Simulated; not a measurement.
## Rh(111) / 2 × (2 Zn(0001), 2 Rh(111)) / Rh(111): do interface resistances add?

Wanted: transmission through repeats of Rh(111) / 2 × (2 Zn(0001), 2 Rh(111)) / Rh(111).

Program: an electronic-structure code. Level of theory: plane-wave DFT, PBE, PAW files; ballistic transport by layer matching (Landauer), zero bias. Results are calculated unless marked as measured.

## 1. The starting structure

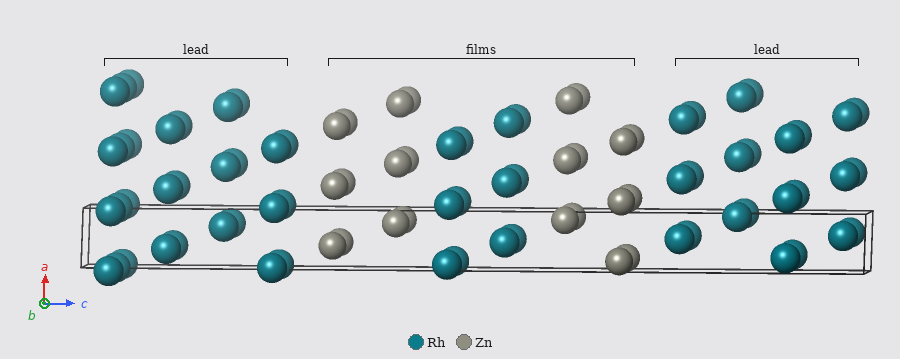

The starting structure, seen from the side, with the c axis across the page (rhodium blue, zinc grey). 3×2×1 cells are drawn. Some periodic images of atoms are drawn too.

The cell holds 14 atoms: 10 Rh and 4 Zn. Its edges and angles: a = 2.689 Å, b = 2.689 Å, c = 31.710 Å, α = 87.6°, β = 92.4°, γ = 120.0°. It derives from Rh and Zn. Regions: lead, 8 atoms (8 Rh); films, 6 atoms (4 Zn and 2 Rh). The structure is stacked along c, and the current runs across the ab planes.

Structure file:

```cif
data_structure
_symmetry_space_group_name_H-M 'P 1'
_symmetry_Int_Tables_number 1
_cell_length_a 2.6892
_cell_length_b 2.6892
_cell_length_c 31.7099
_cell_angle_alpha 87.570
_cell_angle_beta 92.430
_cell_angle_gamma 120.000
_cell_volume 198.36
loop_
_atom_site_label
_atom_site_type_symbol
_atom_site_fract_x
_atom_site_fract_y
_atom_site_fract_z
_atom_site_occupancy
Rh1 Rh 0.01155 0.98845 0.03466 1
Rh2 Rh 0.36800 0.63200 0.10399 1
Rh3 Rh 0.72444 0.27556 0.17332 1
Rh4 Rh 0.08088 0.91912 0.24264 1
Zn5 Zn 0.43855 0.56145 0.31565 1
Zn6 Zn 0.79744 0.20256 0.39233 1
Rh7 Rh 0.15511 0.84489 0.46534 1
Rh8 Rh 0.51155 0.48845 0.53466 1
Zn9 Zn 0.86922 0.13078 0.60767 1
Zn10 Zn 0.22812 0.77188 0.68435 1
Rh11 Rh 0.58579 0.41421 0.75736 1
Rh12 Rh 0.94223 0.05777 0.82668 1
Rh13 Rh 0.29867 0.70133 0.89601 1
Rh14 Rh 0.65511 0.34489 0.96534 1
```

## 2. With 2 films

The film is laid into the lead at the lead's in-plane lattice, and the cell closes on the lead's own image. The mesh across the current, 32×32, is finer than the density's, because channels open and close sharply across the zone. Energies from -1 to 1 eV in steps of 0.036 eV cover the slope of the Fermi function at 300 K, so the program can form a conductance.

File input.yaml:

```yaml
crystal:
  lattice:
    - [2.6891977995, 0.0, 0.0]
    - [-1.3445988998, 2.3289136102, 0.0]
    - [-1.3445988998, 0.7763045367, 31.6719062901]
  atoms:
    - { symbol: Rh, position: [0.0115545135, 0.9884454865, 0.0346635404] }
    - { symbol: Rh, position: [0.3679968738, 0.6320031262, 0.1039906213] }
    - { symbol: Rh, position: [0.7244392341, 0.2755607659, 0.1733177022] }
    - { symbol: Rh, position: [0.0808815944, 0.9191184056, 0.2426447831] }
    - { symbol: Zn, position: [0.4385498241, 0.5614501759, 0.3156494724] }
    - { symbol: Zn, position: [0.7974439234, 0.2025560766, 0.3923317702] }
    - { symbol: Rh, position: [0.1551121532, 0.8448878468, 0.4653364596] }
    - { symbol: Rh, position: [0.5115545135, 0.4884454865, 0.5346635404] }
    - { symbol: Zn, position: [0.8692227433, 0.1307772567, 0.6076682298] }
    - { symbol: Zn, position: [0.2281168425, 0.7718831575, 0.6843505276] }
    - { symbol: Rh, position: [0.5857850723, 0.4142149277, 0.7573552169] }
    - { symbol: Rh, position: [0.9422274326, 0.0577725674, 0.8266822978] }
    - { symbol: Rh, position: [0.2986697929, 0.7013302071, 0.8960093787] }
    - { symbol: Rh, position: [0.6551121532, 0.3448878468, 0.9653364596] }
kpoints:
  mp_grid: { grid: [16, 16, 1] }
hamiltonian:
  xc: pbe
scf:
  occupations: { method: fermi_dirac, width: 0.1 }
output:
  transmission: { leads: [[0, 1]], kmesh: [32, 32], e_range: [-1.0, 1.0], de: 0.036 }
  write_potential: true
  write_density: true
  volumetric_format: npy
  elf: true
```

Run with:

```console
dft run input.yaml --threads 4 --pin off --max-ram 8192MiB --backend cpu --events-out ev --progress --plain --runs-dir out
```

Numbers of over 12 decimals in the logs are rounded to 6 here.

What it wrote:

```text
Warning: crystal.symmetry: narrowed to the stabiliser of the k-point mesh — unitary ops 12 → 4; excluded 8 operations that carry a point of the 16×16×1 mesh (shift [0, 0, 0]) off the mesh (the run samples exactly the mesh kpoints.mp_grid names, as under crystal.symmetry.detect: false, and its converged state has the mesh's symmetry, not the crystal's; ε∞, the Born charges and the force constants of a linear response (`dielectric:` by the response, `phonons.method: dfpt`) are averaged over those of the crystal's operations that the state keeps within a tolerance, where `mesh_tensors`, `unaveraged_element` or `gamma_mean_max_change_ev_ang2` stands beside them; [rest of the remark cut]
Engine: dft, aarch64-unknown-linux-gnu
Pseudopotentials: kind: paw
Pseudopotential: Rh, paw, valence charge 17, recommended cutoff 420 eV (normal), Rh.paw
Pseudopotential: Zn, paw, valence charge 12, recommended cutoff 420 eV (normal), Zn.paw
Functional definition: PBE
  parameter kappa = 0.804
  parameter beta = 0.066725
  exchange = pbe_x(kappa = kappa, mu = beta*pi^2/3)
  correlation = pbe_c(beta = beta)
Crystal: 14 atoms, lattice volume = 198.358 Å³
Basis set: ecut = 420 eV, 3945 PW (Γ)
Bands: 131, of which v1, the nominal top of the filled ones, is band 109 counted from 1 (108 counted from 0)
Symmetry: 4 space group operations
k-points: 73 of 256
Non-local potential: Rh, projectors of the file, l = 0: 3, l = 1: 2, l = 2: 2, l = 3: 1
Non-local potential: Zn, projectors of the file, l = 0: 2, l = 1: 2, l = 2: 3, l = 3: 1
PAW form: soft (Blöchl's): semilocal exchange-correlation on the pseudo side does not see the compensation charge
PAW one-centre angular grid: Rh, 590 points (default); XC on 64 Gauss nodes
PAW one-centre angular grid: Zn, 590 points (default); XC on 64 Gauss nodes
Initial density: superposition of atomic densities (neutral atoms: chi_scale 0, normalization atom), corrected by the library's trained network
Initial wavefunctions: pseudopotential atomic-orbital guess
Functional: x = pbe(κ = 0.804, μ = 0.219515), c = pbe(β = 0.066725)
SCF iter   1: F=—  HF=-77305.759740 eV  |F-HF|=—  |Δ(HF+E_count)|=         —  Δρ=9.31e-3  dr2=6.61e0  ethr=1.77e-3  ⟨swp⟩=5.3  Hψ=32925  notcnv=0  defer=130
preconditioner: auto → Kerker (q_TF=auto, 2.772 Å⁻¹)  [metal: Δε(μ)=0.002 eV  Ē_g=7.752 eV  σ=0.100 eV  W_gap=0.00  n_scr=62 (ndim 8)  ℏωp=31.0 eV  f_vac=0.000  D(μ)=15.75/eV (n_scr^D=200)]
SCF iter   2: F=—  HF=-77305.751406 eV  |F-HF|=—  |Δ(HF+E_count)|=   8.33e-3  Δρ=4.48e-3  dr2=2.20e0  ethr=1.77e-3  ⟨swp⟩=1.1  Hψ=11036  notcnv=0  defer=123
SCF iter   3: F=—  HF=-77305.745056 eV  |F-HF|=—  |Δ(HF+E_count)|=   6.35e-3  Δρ=9.15e-4  dr2=1.42e-1  ethr=1.01e-3  ⟨swp⟩=1.0  Hψ=9224  notcnv=0  defer=174
SCF iter   4: F=—  HF=-77305.744373 eV  |F-HF|=—  |Δ(HF+E_count)|=   6.83e-4  Δρ=6.20e-4  dr2=9.21e-3  ethr=6.51e-5  ⟨swp⟩=1.0  Hψ=9224  notcnv=0  defer=174
SCF iter   5: F=—  HF=-77305.744053 eV  |F-HF|=—  |Δ(HF+E_count)|=   3.21e-4  Δρ=2.26e-4  dr2=1.52e-3  ethr=4.22e-6  ⟨swp⟩=2.0  Hψ=10583  notcnv=0  defer=174
SCF iter   6: F=—  HF=-77305.744033 eV  |F-HF|=—  |Δ(HF+E_count)|=   1.93e-5  Δρ=9.01e-5  dr2=5.31e-5  ethr=6.99e-7  ⟨swp⟩=1.0  Hψ=9224  notcnv=0  defer=174
SCF iter   7: F=—  HF=-77305.744556 eV  |F-HF|=—  |Δ(HF+E_count)|=   5.23e-4  Δρ=2.11e-5  dr2=2.98e-6  ethr=2.44e-8  ⟨swp⟩=1.3  Hψ=9435  notcnv=0  defer=176
SCF iter   8: F=—  HF=-77305.744556 eV  |F-HF|=—  |Δ(HF+E_count)|=   8.17e-8  Δρ=7.32e-6  dr2=9.10e-7  ethr=1.37e-9  ⟨swp⟩=1.8  Hψ=11449  notcnv=0  defer=176
SCF iter   9: F=—  HF=-77305.744556 eV  |F-HF|=—  |Δ(HF+E_count)|=   6.71e-9  Δρ=6.71e-6  dr2=1.43e-7  ethr=4.17e-10  ⟨swp⟩=2.0  Hψ=10744  notcnv=0  defer=176
SCF iter  10: F=-77305.744556 eV  HF=-77305.744556 eV  |F-HF|=2.67e-8  |Δ(HF+E_count)|=   3.47e-8  Δρ=1.97e-6  dr2=2.51e-8  ethr=4.59e-11  ⟨swp⟩=8.3  Hψ=25083  notcnv=0
SCF 1 converged in 10 iterations: F = -77305.744556 eV  dr2 = 2.51e-8
  greatest PAW one-centre occupation: 1.000 electrons in one spin orbital (limit 2), on the Rh atom at site 12 (counted from 0), in its partial waves of l = 0
transmission: 1420 of 14196 steps passed
transmission: 2840 of 14196 steps passed
[...]
transmission: 14196 of 14196 steps passed
SCF converged after 10 iterations
Free energy (F): -77305.744556 eV
Harris-Foulkes:  -77305.744556 eV  (|F-HF|=2.67e-8)
Internal energy: -77305.227976 eV  (E = F + TS)
E sigma→0 (E₀):  -77305.486266 eV
Entropy (-TS):   -0.516580 eV (-36.899 meV/atom)
Fermi energy:    18.804815 eV
--- Per-component energies (eV) ---
  E_band       = -867.207555
  E_kinetic    = 6259.185276
  E_local      = -36066.624533  (includes V_loc(G=0)·N_el)
  E_nonlocal   = 5991.829668
  E_hartree    = 15113.540899
  E_xc         = -2770.143598
  E_vxc        = -2996.648006  (∫ρ·V_xc dr)
  E_paw        = -43170.904284  (= ΣΔE_a)
  E_vpaw       = -4282.035809  (= ΣTr[D̂ρ^β])
  E_aug_tail   = 0.007166  (compensation charges beyond the density's cutoff)
  E_ewald      = -22662.118570
  E_smearing   = -0.516580  (= −TS)
  E_closure    = 0.000000  (closes the sum)
  Σ components = -77305.744556   (vs F -77305.744556, Δ=0.00e0)
--- Band table (eV; the first three rows and the last of 73) ---
  k-point 0: bands = [... 105 lower, 17.7687, 17.8206, 17.8208, 17.9010, 17.9945, 17.9945, 18.0238, 18.0246, ... 18 higher]
  k-point 1: bands = [... 105 lower, 17.7275, 17.7369, 17.8674, 17.8873, 17.9613, 17.9825, 18.0293, 18.0574, ... 18 higher]
  k-point 2: bands = [... 105 lower, 17.3095, 17.5796, 17.6042, 17.7948, 17.8816, 17.8874, 17.9075, 18.0895, ... 18 higher]
  k-point 72: bands = [... 105 lower, 19.4179, 19.4689, 19.5267, 19.5933, 19.6506, 19.6936, 19.7609, 19.7837, ... 18 higher]
--- Transmission ---
  basis      : 55 plane waves across, 52 finite elements along
  points     : 273, standing for a mesh of 32 x 32
  filling    : by the input's occupations and mesh, since the crystals that have channels conduct as metals do. If one of these is a semiconductor, that mesh has misplaced its level
  energies   : 56 from -1.000000 to 0.980000 eV about the Fermi level, 0.036000 eV apart; the leads are filled to 0.000000 eV, and channels, transmission and decay are at 0.008000 eV
  crystal 0  : Rh1, at the sites [0, 1], period 2.1957 Å, over 17.57 Å; its Hamiltonian steps by up to 8.9 meV
    offset         : up to 0.0000 Å between an atom of the period and one for which it stands
    filled         : 10.5 meV under the level at which it is neutral
    channels       : 1.792969e0 a spin
    conductance    : 2.2248e15 S/m² at 300 K; may be off by some 0.0 % by where its bands' edges are placed, 3.0 % from the k-mesh, 0.2 % from the distance to neutral
    slowest decay  : 0.0851 /Å at (0.4062, 0.1875)
  junction   : crystal 0 to crystal 0, 0.70 to 30.17 Å
    transmission   : 4.801274e-1 a spin
    conductance    : 6.0129e14 S/m² at 300 K (5.8782e14 on every other point, 5.9956e14 on every other energy)
    error estimate : 0.3 % from the energy spacing and 0.5 % from band edges of the leads and from resonances (wavevectors taken as independent; lower de), 5.1 % from the k-mesh, 1355.3 % from the steps of its leads' Hamiltonians or their offsets (lay more layers), 0.4 % from the distance to neutral
    resistance     : 1.2136e-3 Ω µm² beyond half of each lead's own
```

Wall time 7.1 min (4 threads of Arm Neoverse V2, shared host); peak memory 1.6 GiB; 25 min of CPU time.

In the SCF lines HF is the Harris–Foulkes energy and dr2 the Hartree energy of the density residual, in eV; the loop may stop once dr2 is under the threshold and the program's other checks hold. Hψ counts applications of the Hamiltonian.

Numbers from this step:

```
free energy                                                                : -77305.7446 eV
energy at zero smearing                                                    : -77305.4863 eV
Fermi energy                                                               : 18.80 eV
cell area                                                                  : 6.263 Å²
step of the lead's potential                                               : 8.9 meV
ballistic conductance of the lead                                          : 2.22e15 S/m²
estimated errors of the lead's conductance                                 : 0, 3, 0.2 % (band edges, k-mesh, distance from neutral)
lead conductance per cell                                                  : 1.798 G₀
conductance of the junction                                                : 6.01e14 S/m²
junction conductance per cell                                              : 0.4860 G₀
estimated errors of the junction's conductance                             : 0.3, 0.5, 5.1, 1355, 0.4 % (energy step, band edges, k-mesh, leads' steps, distance from neutral)
area resistance that the stack adds (contact term taken off, spin by spin) : 1.214 fΩ m²
```

Per spin. The transmission, zone mean by energy, zero at the Fermi level:

```
energy (eV)  transmission, zone mean
     -1.000                    0.531
     -0.856                    0.467
     -0.712                    0.447
     -0.532                    0.461
     -0.388                    0.443
     -0.244                    0.490
     -0.136                    0.543
     -0.100                    0.502
     -0.028                    0.507
      0.008                    0.480
      0.080                    0.468
      0.116                    0.541
      0.224                    0.446
      0.368                    0.457
      0.512                    0.447
      0.692                    0.496
      0.728                    0.516
      0.836                    0.497
      0.872                    0.521
      0.980                    0.434
```

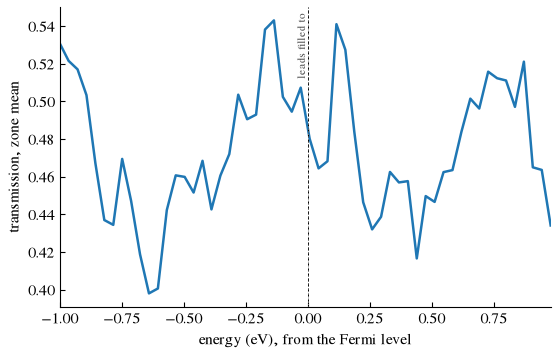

Transmission, zone mean against energy.

Per spin. Open channels, zone mean, lead against energy, zero at the Fermi level:

```
energy (eV)  open channels, zone mean, lead
     -1.000                            1.80
     -0.892                            1.75
     -0.784                            1.70
     -0.640                            1.74
     -0.532                            1.73
     -0.424                            1.71
     -0.316                            1.67
     -0.172                            1.72
     -0.064                            1.76
      0.008                            1.79
      0.044                            1.83
      0.152                            1.85
      0.296                            1.97
      0.404                            1.96
      0.512                            1.85
      0.620                            1.47
      0.764                            1.07
      0.872                           0.935
      0.980                           0.653
```

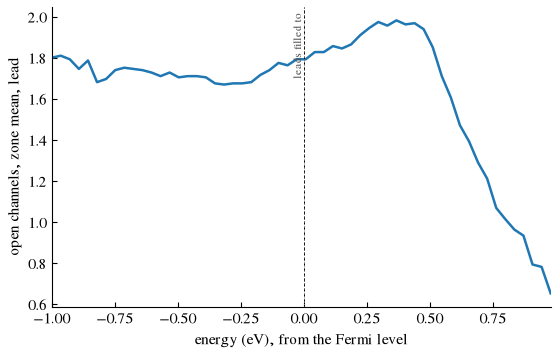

Open channels, zone mean, lead against energy.

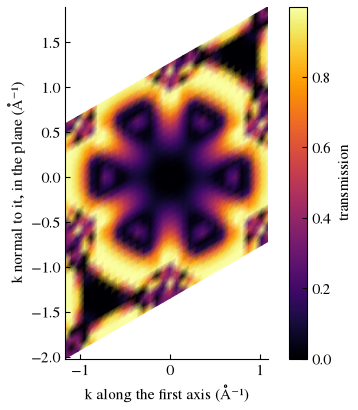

Transmission over k1 and k2. At 0.0080 eV from the Fermi level.

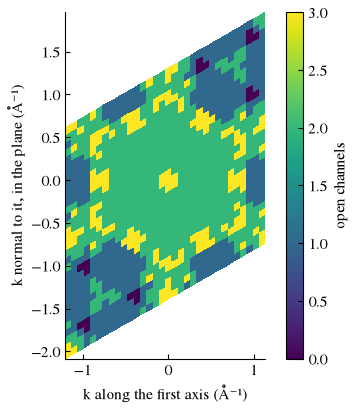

Open channels over k1 and k2. At 0.0080 eV from the Fermi level.

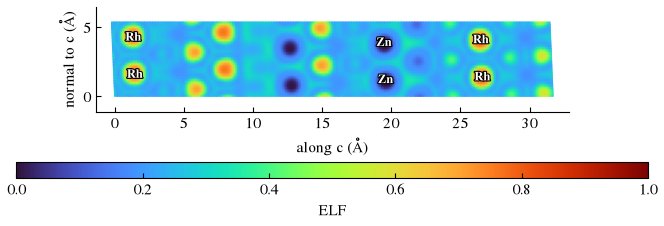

ELF in the ca plane at fractional y = 0.058, with atoms of Rh and Zn within 0.2 Å of it. It is the smooth field of the valence electrons, not physical close to the nuclei. The map starts off the cell's origin, so that atoms lie inside it.

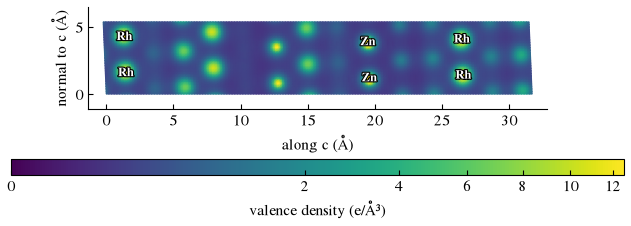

Valence density in the ca plane at fractional y = 0.058, with atoms of Rh and Zn within 0.2 Å of it. It is the smooth field of the valence electrons, not physical close to the nuclei. The map starts off the cell's origin, so that atoms lie inside it. The colour scale is stretched toward low values.

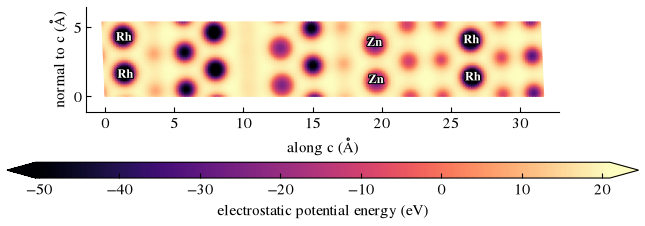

Electrostatic potential energy in the ca plane at fractional y = 0.058, with atoms of Rh and Zn within 0.2 Å of it. With pseudopotentials it is smooth inside the atoms' cores, unlike the true potential. The map starts off the cell's origin, so that atoms lie inside it.

The lead's potential steps by 8.9 meV from period to period, small in itself. The program estimates the junction's conductance to 5.1 % from the k-mesh, 0.4 % from the leads' distance from neutral and 1355 % from their steps; more lead layers would test the latter.

By hand: 1/G − 1/G_lead = 1/0.6013 − 1/2.225 = 1.21 fΩ m² with G in 10¹⁵ S/m².

## 3. With 3 films, bilayers 3

The stack now holds 3 films; the k-mesh follows the cell, and the energies span -0.27 to 0.27 eV.

System of this step: Rh(111) / 3 × (2 Zn(0001), 2 Rh(111)) / Rh(111). The cell holds 18 atoms: 12 Rh and 6 Zn. Cell: a = 2.689 Å, b = 2.689 Å, c = 40.921 Å, α = 90.0°, β = 90.0°, γ = 120.0°. It derives from Rh and Zn. Regions: lead, 8 atoms (8 Rh); films, 10 atoms (6 Zn and 4 Rh). The structure is stacked along c, and the current runs across the ab planes.

File input.yaml:

```yaml
crystal:
  lattice:
    - [2.6891977995, 0.0, 0.0]
    - [-1.3445988998, 2.3289136102, 0.0]
    - [0.0, 0.0, 40.9206970089]
  atoms:
    - { symbol: Rh, position: [0.0, 0.0, 0.0268289762] }
    - { symbol: Rh, position: [0.3333333333, 0.6666666667, 0.0804869285] }
    - { symbol: Rh, position: [0.6666666667, 0.3333333333, 0.1341448808] }
    - { symbol: Rh, position: [0.0, 0.0, 0.1878028331] }
    - { symbol: Zn, position: [0.3333333333, 0.6666666667, 0.2443071903] }
    - { symbol: Zn, position: [0.6666666667, 0.3333333333, 0.3036579523] }
    - { symbol: Rh, position: [0.0, 0.0, 0.3601623095] }
    - { symbol: Rh, position: [0.3333333333, 0.6666666667, 0.4138202618] }
    - { symbol: Zn, position: [0.6666666667, 0.3333333333, 0.470324619] }
    - { symbol: Zn, position: [0.0, 0.0, 0.529675381] }
    - { symbol: Rh, position: [0.3333333333, 0.6666666667, 0.5861797382] }
    - { symbol: Rh, position: [0.6666666667, 0.3333333333, 0.6398376905] }
    - { symbol: Zn, position: [0.0, 0.0, 0.6963420477] }
    - { symbol: Zn, position: [0.3333333333, 0.6666666667, 0.7556928097] }
    - { symbol: Rh, position: [0.6666666667, 0.3333333333, 0.8121971669] }
    - { symbol: Rh, position: [0.0, 0.0, 0.8658551192] }
    - { symbol: Rh, position: [0.3333333333, 0.6666666667, 0.9195130715] }
    - { symbol: Rh, position: [0.6666666667, 0.3333333333, 0.9731710238] }
kpoints:
  mp_grid: { grid: [16, 16, 1] }
hamiltonian:
  xc: pbe
scf:
  occupations: { method: fermi_dirac, width: 0.1 }
output:
  transmission:
    leads: [[0, 1]]
    kmesh: [32, 32]
    e_range: [-0.27, 0.27]
    de: 0.036
  write_potential: true
  write_density: true
  volumetric_format: npy
```

What it wrote:

```text
[...]
Crystal: 18 atoms, lattice volume = 256.283 Å³
Basis set: ecut = 420 eV, 5099 PW (Γ)
Bands: 166, of which v1, the nominal top of the filled ones, is band 138 counted from 1 (137 counted from 0)
Symmetry: 12 space group operations
[...]
k-points: 30 of 256
[...]
--- Transmission ---
  basis      : 55 plane waves across, 67 finite elements along
  points     : 102, standing for a mesh of 32 x 32
[...]
filled         : 10.7 meV under the level at which it is neutral
    channels       : 1.792969e0 a spin
[...]
slowest decay  : 0.0650 /Å at (0.4062, 0.1875)
  junction   : crystal 0 to crystal 0, 0.70 to 39.42 Å
    transmission   : 4.399812e-1 a spin
[...]
resistance     : 1.4046e-3 Ω µm² beyond half of each lead's own
[key lines of the parts left out:]
SCF converged after 10 iterations
Free energy (F): -96749.887595 eV
Fermi energy:    18.230352 eV
```

It took 1.9 min on 4 threads; peak memory 1.6 GiB; 6.5 min of CPU time.

Numbers from this step:

```
free energy                                                                : -96749.8876 eV
energy at zero smearing                                                    : -96749.5607 eV
Fermi energy                                                               : 18.23 eV
step of the lead's potential                                               : 8.7 meV
conductance of the junction                                                : 5.39e14 S/m²
junction conductance per cell                                              : 0.4360 G₀
estimated errors of the junction's conductance                             : 1.1, 2.7, 6, 11.6, 0.2 % (energy step, band edges, k-mesh, leads' steps, distance from neutral)
area resistance that the stack adds (contact term taken off, spin by spin) : 1.405 fΩ m²
```

Per spin. Transmission, zone mean against energy, zero at the Fermi level:

```
energy (eV)  transmission, zone mean
     -0.270                    0.432
     -0.234                    0.441
     -0.198                    0.464
     -0.162                    0.453
     -0.126                    0.483
     -0.090                    0.452
     -0.054                    0.435
     -0.018                    0.434
      0.018                    0.440
      0.054                    0.407
      0.090                    0.431
      0.126                    0.554
      0.162                    0.498
      0.198                    0.422
      0.234                    0.384
      0.270                    0.385
```

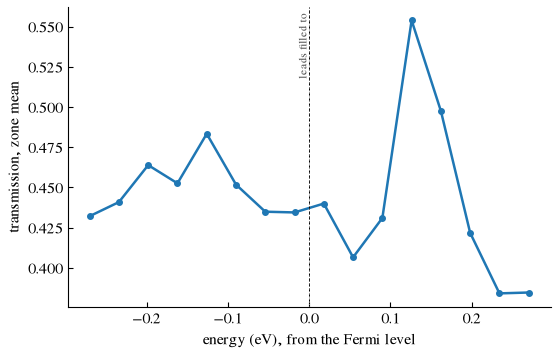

Transmission, zone mean against energy.

The conductance of the junction is 5.4e14 S/m², 10 % under the 6.0e14 S/m² of the last finished run, no more than the error estimates, leads' steps apart, of 5.1 and 6 % together. The estimate from the leads' steps, 12 %, is larger still.

(Part 1 of 2 ends here.)

[Logs are printed without paths, hosts, clocks, repeated set-up lines and the standing remarks that a program may print on its own settings, such as how far it seeks lower states.]

[Hosts, paths, dates, database ids (printed as entryN), source tags and the programs' standing remarks are cut or masked in the printed files.]
